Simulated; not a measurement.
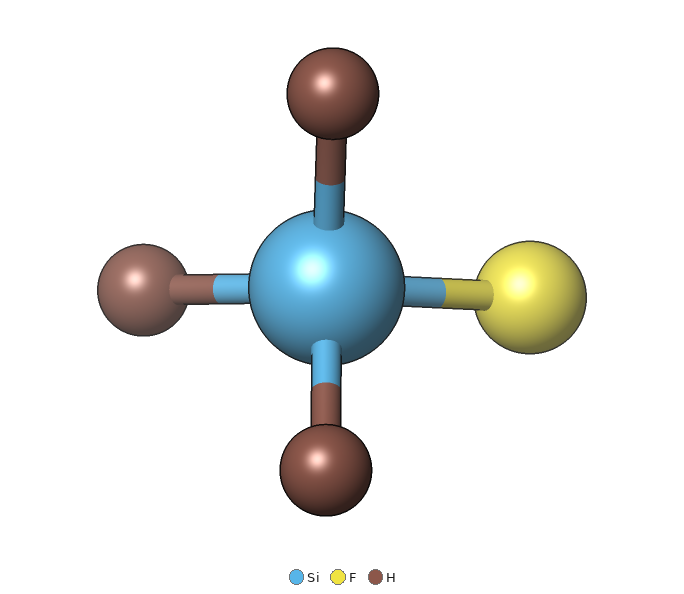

The geometry was computed by an optimisation with PBE0-D4/def2-TZVP. No frequency run is at hand to confirm it as a minimum. Level of theory: RKS PBE0-D4/def2-TZVPPD.

Computed properties:

The species is FH₃Si.
- HOMO energy (Kohn–Sham orbital): −9.79 eV
- LUMO energy (Kohn–Sham orbital): −0.33 eV
- HOMO–LUMO gap: 9.46 eV

Cost: the PBE0-D4/def2-TZVPPD run behind this (5 atoms in its input) needed 0.6 s on 4 threads of Arm Neoverse V1. The host was shared with other jobs. The program was a development build.
